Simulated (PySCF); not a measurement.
# CH₆GeO₂Si: core binding energies at several levels of theory, part 2 of 4

PySCF 2.14.0. Atoms count from 0. Earlier steps stand in the parts before.

### 5 X-ray photoelectron lines: PBE0, X2C

What the job is given:

```
{"job": {"kind": "xps", "xc": "PBE0"}, "charge": 0, "multiplicity": 1}
O     -3.238938    -0.262540     0.872707
C     -2.046091    -0.237576     1.012258
Ge    -0.838706    -0.716199    -0.507734
O      0.838595    -0.547987     0.055349
Si     1.986342     0.638284     0.197247
H     -1.578815     0.049154     1.995305
H     -1.030944    -2.188234    -0.897033
H     -1.088265     0.233895    -1.694378
H      1.576395     1.654369     1.217835
H      3.266088     0.005624     0.624913
H      2.189591     1.343584    -1.107135
```

Method: delta-SCF UKS PBE0, pcX-2 on the ionised atom, pcseg-1 elsewhere, spin-free X2C.

The program printed:

```text
ground state, core basis on atom 0 (O), 148 functions
  cycle   1  E = -2575.52480997  |g| = 1.00e+00
  cycle   2  E = -2574.83298118  |g| = 2.12e+00
  cycle   3  E = -2575.71771689  |g| = 1.23e-01
  cycle   4  E = -2575.71775543  |g| = 1.32e-01
  cycle   5  E = -2575.72091715  |g| = 1.63e-02
  cycle   6  E = -2575.72098028  |g| = 5.18e-03
  cycle   7  E = -2575.72098585  |g| = 1.17e-03
  cycle   8  E = -2575.72098857  |g| = 1.86e-04
  E(ground) = -2575.72366614 Eh
hole in O 1s of atom 0
  cycle   1  E = -2555.11771192  |g| = 2.23e+00
  cycle   2  E = -2553.58719349  |g| = 2.34e+00
  cycle   3  E = -2555.55866110  |g| = 7.98e-01
  cycle   4  E = -2555.89061823  |g| = 3.89e-01
  cycle   5  E = -2555.93990010  |g| = 1.48e-01
  cycle   6  E = -2555.94669276  |g| = 6.14e-02
  cycle   7  E = -2555.94820572  |g| = 7.18e-03
  cycle   8  E = -2555.94824259  |g| = 1.80e-03
  cycle   9  E = -2555.94824505  |g| = 6.39e-04
  cycle  10  E = -2555.94824443  |g| = 2.06e-04
  E(ion) = -2555.95087838 Eh   <S^2> = 0.7619   hole on atom = 1.000   binding energy = 538.045 eV
ground state, core basis on atom 1 (C), 148 functions
  cycle   1  E = -2575.69756000  |g| = 8.31e-02
  cycle   2  E = -2575.69520947  |g| = 1.27e-01
  cycle   3  E = -2575.69813708  |g| = 2.45e-02
  cycle   4  E = -2575.69825084  |g| = 2.21e-03
  cycle   5  E = -2575.69825193  |g| = 6.62e-04
  cycle   6  E = -2575.69824952  |g| = 1.37e-04
  E(ground) = -2575.70083507 Eh
hole in C 1s of atom 1
  cycle   1  E = -2564.37075659  |g| = 1.50e+00
  cycle   2  E = -2562.15811673  |g| = 2.19e+00
  cycle   3  E = -2564.60516831  |g| = 7.53e-01
  cycle   4  E = -2564.80712840  |g| = 5.46e-01
  cycle   5  E = -2564.91893611  |g| = 1.36e-01
  cycle   6  E = -2564.92515098  |g| = 6.19e-02
  cycle   7  E = -2564.92665246  |g| = 1.84e-02
  cycle   8  E = -2564.92690286  |g| = 6.02e-03
  cycle   9  E = -2564.92703194  |g| = 4.20e-03
  cycle  10  E = -2564.92714986  |g| = 1.75e-03
  cycle  11  E = -2564.92716690  |g| = 5.02e-04
  cycle  12  E = -2564.92716807  |g| = 1.55e-04
  E(ion) = -2564.92971291 Eh   <S^2> = 0.8112   hole on atom = 1.000   binding energy = 293.097 eV
ground state, core basis on atom 3 (O), 148 functions
  cycle   1  E = -2575.72519594  |g| = 9.59e-02
  cycle   2  E = -2575.72462394  |g| = 7.03e-02
  cycle   3  E = -2575.72506292  |g| = 5.28e-02
  cycle   4  E = -2575.72554882  |g| = 5.93e-03
  cycle   5  E = -2575.72555486  |g| = 2.11e-03
  cycle   6  E = -2575.72555545  |g| = 3.59e-04
  E(ground) = -2575.72868826 Eh
hole in O 1s of atom 3
  cycle   1  E = -2555.15144895  |g| = 2.25e+00
  cycle   2  E = -2554.72598812  |g| = 2.17e+00
  cycle   3  E = -2555.90302597  |g| = 4.88e-01
  cycle   4  E = -2555.87612903  |g| = 5.45e-01
  cycle   5  E = -2555.99391742  |g| = 6.85e-02
  cycle   6  E = -2555.99569024  |g| = 2.12e-02
  cycle   7  E = -2555.99593905  |g| = 3.20e-03
  cycle   8  E = -2555.99594494  |g| = 5.66e-04
  cycle   9  E = -2555.99594508  |g| = 1.74e-04
  E(ion) = -2555.99935930 Eh   <S^2> = 0.7587   hole on atom = 1.000   binding energy = 536.862 eV
ground state, core basis on atom 4 (Si), 159 functions
  cycle   1  E = -2575.76336928  |g| = 2.22e-01
  cycle   2  E = -2575.76162202  |g| = 1.26e-01
  cycle   3  E = -2575.76194144  |g| = 1.16e-01
  cycle   4  E = -2575.76447181  |g| = 9.11e-03
  cycle   5  E = -2575.76448520  |g| = 2.50e-03
  cycle   6  E = -2575.76448624  |g| = 5.42e-04
  cycle   7  E = -2575.76448667  |g| = 9.81e-05
  E(ground) = -2575.76742627 Eh
hole in Si 1s of atom 4
  cycle   1  E = -2506.88560123  |g| = 4.38e+00
  cycle   2  E = -2505.79484512  |g| = 2.28e+00
  cycle   3  E = -2503.52666986  |g| = 2.29e+00
  cycle   4  E = -2507.80844562  |g| = 5.55e-01
  cycle   5  E = -2507.86517306  |g| = 4.64e-01
  cycle   6  E = -2507.94655782  |g| = 1.19e-01
  cycle   7  E = -2507.95284497  |g| = 2.28e-02
  cycle   8  E = -2507.95304981  |g| = 2.13e-02
  cycle   9  E = -2507.95323019  |g| = 4.72e-03
  cycle  10  E = -2507.95324208  |g| = 1.01e-03
  cycle  11  E = -2507.95324045  |g| = 1.77e-04
  E(ion) = -2507.95621932 Eh   <S^2> = 0.7518   hole on atom = 1.000   binding energy = 1845.237 eV
hole in Si 2p of atom 4
  cycle   1  E = -2571.49855005  |g| = 1.22e+00
  cycle   2  E = -2570.21777899  |g| = 1.50e+00
  cycle   3  E = -2571.46362192  |g| = 8.53e-01
  cycle   4  E = -2571.78391586  |g| = 2.06e-01
  cycle   5  E = -2571.80558361  |g| = 1.72e-01
  cycle   6  E = -2571.81763682  |g| = 2.79e-02
  cycle   7  E = -2571.81800643  |g| = 9.23e-03
  cycle   8  E = -2571.81803900  |g| = 4.08e-03
  cycle   9  E = -2571.81804529  |g| = 1.08e-03
  cycle  10  E = -2571.81804606  |g| = 2.74e-04
  E(ion) = -2571.82103650 Eh   <S^2> = 0.7522   hole on atom = 1.002   binding energy = 107.387 eV
  2p3/2 = 107.148 eV   2p1/2 = 107.765 eV
```

Wall time 73 s (1 thread of Arm Neoverse N1, shared host); peak memory 0.67 GiB.

Binding energies by hole, beside the orbital energy of the ground state; the difference holds orbital relaxation and, for a density functional, its self-interaction error:

| hole | stands for | environment | ΔSCF (eV; 2p as the shell's mean) | −ε (eV) | ⟨S²⟩ |
| --- | --- | --- | --- | --- | --- |
| O1s on O0 | O0 | carbonyl oxygen | 538.04 | 523.8 | 0.762 |
| C1s on C1 | C1 | carbonyl carbon | 293.10 | 281.3 | 0.811 |
| O1s on O3 | O3 | oxygen bonded to Ge, Si | 536.86 | 523.0 | 0.759 |
| Si1s on Si4 | Si4 | silicon bonded to O, 3 H | 1845.24 | 1807.3 | 0.752 |
| Si2p on Si4 | Si4 | silicon bonded to O, 3 H | 107.35 | 100.1 | 0.752 |

With the spin-orbit splitting: Si4 2p3/2 107.15, 2p1/2 107.77 eV. The table gives each 2p level as the mean over the whole 2p shell (two parts 2p3/2, one part 2p1/2), which differs a little from the single hole in the log.

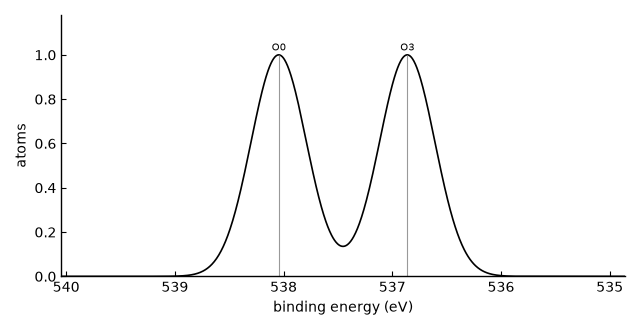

The O1s photoelectron lines, weighted by the number of atoms. Lines are broadened to a width of 0.60 eV (Gaussian).

### 6 Core-electron binding energies: PBE, X2C

The job, as its differences from that of step 5:

```diff
@@ -1,2 +1,2 @@
-{"job": {"kind": "xps", "xc": "PBE0"}, "charge": 0, "multiplicity": 1}
+{"job": {"kind": "xps", "xc": "PBE"}, "charge": 0, "multiplicity": 1}
 O     -3.238938    -0.262540     0.872707
```

With the program's defaults for keys left out, this is: delta-SCF UKS PBE, pcX-2 on the ionised atom, pcseg-1 elsewhere, spin-free X2C.

The program printed:

```text
ground state, core basis on atom 0 (O), 148 functions
  cycle   1  E = -2575.41258889  |g| = 1.12e+00
  cycle   2  E = -2573.43455675  |g| = 3.18e+00
  cycle   3  E = -2575.64229500  |g| = 2.05e-01
  cycle   4  E = -2575.63922794  |g| = 2.60e-01
  cycle   5  E = -2575.65192016  |g| = 6.92e-02
  cycle   6  E = -2575.65293252  |g| = 1.87e-02
  cycle   7  E = -2575.65302690  |g| = 3.01e-03
  cycle   8  E = -2575.65302950  |g| = 6.72e-04
  cycle   9  E = -2575.65302752  |g| = 8.33e-05
  E(ground) = -2575.65674632 Eh
hole in O 1s of atom 0
  cycle   1  E = -2555.05796142  |g| = 2.24e+00
  cycle   2  E = -2552.58860295  |g| = 2.87e+00
  cycle   3  E = -2555.21259392  |g| = 1.07e+00
  cycle   4  E = -2554.03114038  |g| = 1.58e+00
  cycle   5  E = -2555.77392394  |g| = 5.02e-01
  cycle   6  E = -2555.84080897  |g| = 2.68e-01
  cycle   7  E = -2555.14530251  |g| = 8.13e-01
  cycle   8  E = -2555.88744473  |g| = 5.75e-02
  cycle   9  E = -2555.71406498  |g| = 3.89e-01
  cycle  10  E = -2555.88993973  |g| = 3.33e-02
  cycle  11  E = -2555.87458057  |g| = 1.23e-01
  cycle  12  E = -2555.89061612  |g| = 1.75e-02
  cycle  13  E = -2555.89095576  |g| = 5.30e-03
  cycle  14  E = -2555.89092887  |g| = 8.45e-03
  cycle  15  E = -2555.89099702  |g| = 2.89e-03
  cycle  16  E = -2555.89099980  |g| = 2.31e-03
  cycle  17  E = -2555.89100541  |g| = 6.83e-04
  cycle  18  E = -2555.89100640  |g| = 1.00e-04
  E(ion) = -2555.89469036 Eh   <S^2> = 0.8298   hole on atom = 1.000   binding energy = 537.753 eV
ground state, core basis on atom 1 (C), 148 functions
  cycle   1  E = -2575.62889139  |g| = 9.89e-02
  cycle   2  E = -2575.62126480  |g| = 2.08e-01
  cycle   3  E = -2575.62938987  |g| = 4.51e-02
  cycle   4  E = -2575.62977593  |g| = 9.07e-03
  cycle   5  E = -2575.62979554  |g| = 2.16e-03
  cycle   6  E = -2575.62979732  |g| = 6.68e-04
  cycle   7  E = -2575.62979483  |g| = 1.15e-04
  E(ground) = -2575.63338988 Eh
hole in C 1s of atom 1
  cycle   1  E = -2564.31961512  |g| = 1.51e+00
  cycle   2  E = -2561.21819768  |g| = 2.62e+00
  cycle   3  E = -2564.27466715  |g| = 1.05e+00
  cycle   4  E = -2564.20920152  |g| = 1.13e+00
  cycle   5  E = -2564.81623258  |g| = 3.55e-01
  cycle   6  E = -2564.83054997  |g| = 3.24e-01
  cycle   7  E = -2564.67072228  |g| = 4.27e-01
  cycle   8  E = -2564.86845679  |g| = 1.14e-01
  cycle   9  E = -2564.87572562  |g| = 7.04e-02
  cycle  10  E = -2564.66156108  |g| = 4.35e-01
  cycle  11  E = -2564.66520147  |g| = 4.31e-01
  cycle  12  E = -2564.66623325  |g| = 4.31e-01
  cycle  13  E = -2564.66620035  |g| = 4.31e-01
  cycle  14  E = -2564.66623826  |g| = 4.31e-01
  cycle  15  E = -2564.66585114  |g| = 4.29e-01
  cycle  16  E = -2564.69169585  |g| = 4.10e-01
  cycle  17  E = -2564.88049113  |g| = 2.26e-02
  cycle  18  E = -2564.66704660  |g| = 4.25e-01
  cycle  19  E = -2564.67636377  |g| = 4.17e-01
  cycle  20  E = -2564.67649692  |g| = 4.16e-01
  cycle  21  E = -2564.88105140  |g| = 1.10e-02
  cycle  22  E = -2564.87958093  |g| = 3.97e-02
  cycle  23  E = -2564.81555330  |g| = 2.66e-01
  cycle  24  E = -2564.77695886  |g| = 3.27e-01
  cycle  25  E = -2564.69499413  |g| = 4.05e-01
  cycle  26  E = -2564.86758657  |g| = 1.20e-01
  cycle  27  E = -2564.87391000  |g| = 8.63e-02
  cycle  28  E = -2564.88111036  |g| = 1.04e-02
  cycle  29  E = -2564.88120773  |g| = 5.63e-03
  cycle  30  E = -2564.88104302  |g| = 1.34e-02
  cycle  31  E = -2564.88123307  |g| = 2.84e-03
  cycle  32  E = -2564.88123946  |g| = 1.95e-03
  cycle  33  E = -2564.88124040  |g| = 1.62e-03
  cycle  34  E = -2564.88123696  |g| = 2.54e-03
  cycle  35  E = -2564.88123977  |g| = 1.80e-03
  cycle  36  E = -2564.88124375  |g| = 3.06e-04
  E(ion) = -2564.88481227 Eh   <S^2> = 0.9548   hole on atom = 1.000   binding energy = 292.484 eV
ground state, core basis on atom 3 (O), 148 functions
  cycle   1  E = -2575.65630523  |g| = 1.20e-01
  cycle   2  E = -2575.65378599  |g| = 1.27e-01
  cycle   3  E = -2575.65507754  |g| = 9.70e-02
  cycle   4  E = -2575.65673039  |g| = 2.00e-02
  cycle   5  E = -2575.65680601  |g| = 5.42e-03
  cycle   6  E = -2575.65681351  |g| = 8.77e-04
  cycle   7  E = -2575.65681515  |g| = 1.89e-04
  E(ground) = -2575.66110477 Eh
hole in O 1s of atom 3
  cycle   1  E = -2555.09166701  |g| = 2.26e+00
  cycle   2  E = -2553.24063328  |g| = 2.81e+00
  cycle   3  E = -2555.26184600  |g| = 1.19e+00
  cycle   4  E = -2555.61884596  |g| = 8.81e-01
  cycle   5  E = -2555.89291959  |g| = 3.12e-01
  cycle   6  E = -2555.92885030  |g| = 1.28e-01
  cycle   7  E = -2555.93816156  |g| = 2.09e-02
  cycle   8  E = -2555.93836565  |g| = 2.56e-03
  cycle   9  E = -2555.93836646  |g| = 5.09e-04
  cycle  10  E = -2555.93836724  |g| = 1.28e-04
  E(ion) = -2555.94304054 Eh   <S^2> = 0.7571   hole on atom = 1.000   binding energy = 536.556 eV
ground state, core basis on atom 4 (Si), 159 functions
  cycle   1  E = -2575.69582936  |g| = 2.80e-01
  cycle   2  E = -2575.69107616  |g| = 1.84e-01
  cycle   3  E = -2575.68686419  |g| = 2.30e-01
  cycle   4  E = -2575.69705292  |g| = 2.39e-02
  cycle   5  E = -2575.69714079  |g| = 1.04e-02
  cycle   6  E = -2575.69715968  |g| = 2.50e-03
  cycle   7  E = -2575.69716382  |g| = 5.25e-04
  cycle   8  E = -2575.69716232  |g| = 1.69e-04
  E(ground) = -2575.70121110 Eh
hole in Si 1s of atom 4
  cycle   1  E = -2506.85249749  |g| = 4.41e+00
  cycle   2  E = -2505.13564738  |g| = 2.71e+00
  cycle   3  E = -2498.65362911  |g| = 3.23e+00
  cycle   4  E = -2507.50929672  |g| = 9.58e-01
  cycle   5  E = -2507.50963682  |g| = 1.01e+00
  cycle   6  E = -2507.90162931  |g| = 2.36e-01
  cycle   7  E = -2507.92632197  |g| = 9.25e-02
  cycle   8  E = -2507.92830111  |g| = 7.37e-02
  cycle   9  E = -2507.93052705  |g| = 1.35e-02
  cycle  10  E = -2507.93062812  |g| = 3.77e-03
  cycle  11  E = -2507.93064249  |g| = 4.94e-04
  E(ion) = -2507.93473840 Eh   <S^2> = 0.7514   hole on atom = 1.000   binding energy = 1844.020 eV
hole in Si 2p of atom 4
  cycle   1  E = -2571.44092560  |g| = 1.23e+00
  cycle   2  E = -2569.62227615  |g| = 1.77e+00
  cycle   3  E = -2568.96747635  |g| = 1.76e+00
  cycle   4  E = -2571.60089672  |g| = 6.10e-01
  cycle   5  E = -2571.71259182  |g| = 3.37e-01
  cycle   6  E = -2571.75319684  |g| = 1.54e-01
  cycle   7  E = -2571.76249608  |g| = 5.20e-02
  cycle   8  E = -2571.76352415  |g| = 4.74e-02
  cycle   9  E = -2571.76447713  |g| = 6.35e-03
  cycle  10  E = -2571.76449826  |g| = 1.75e-03
  cycle  11  E = -2571.76449960  |g| = 2.17e-04
  E(ion) = -2571.76861132 Eh   <S^2> = 0.7516   hole on atom = 1.002   binding energy = 107.011 eV
  2p3/2 = 106.761 eV   2p1/2 = 107.387 eV
```

It took 40 s on 1 thread of Arm Neoverse N1, shared host; peak memory 0.56 GiB.

The holes in one table. −ε is the ground-state orbital energy:

| hole | stands for | environment | ΔSCF (eV; 2p as the shell's mean) | −ε (eV) | ⟨S²⟩ |
| --- | --- | --- | --- | --- | --- |
| O1s on O0 | O0 | carbonyl oxygen | 537.75 | 511.4 | 0.830 |
| C1s on C1 | C1 | carbonyl carbon | 292.48 (doubtful) | 271.9 | 0.955 |
| O1s on O3 | O3 | oxygen bonded to Ge, Si | 536.56 | 510.6 | 0.757 |
| Si1s on Si4 | Si4 | silicon bonded to O, 3 H | 1844.02 | 1784.0 | 0.751 |
| Si2p on Si4 | Si4 | silicon bonded to O, 3 H | 106.97 | 94.5 | 0.752 |

Doubtful: the ion did not converge, its hole moved, or its ⟨S²⟩ is well above 0.75.

With the spin-orbit splitting: Si4 2p3/2 106.76, 2p1/2 107.39 eV. The table gives each 2p level as the mean over the whole 2p shell (two parts 2p3/2, one part 2p1/2), which differs a little from the single hole in the log.

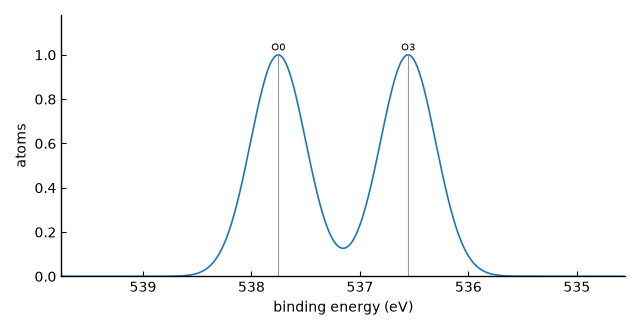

The O1s photoelectron lines, weighted by the number of atoms. Lines are broadened to a width of 0.60 eV (Gaussian).

[end of part 2 of 4]
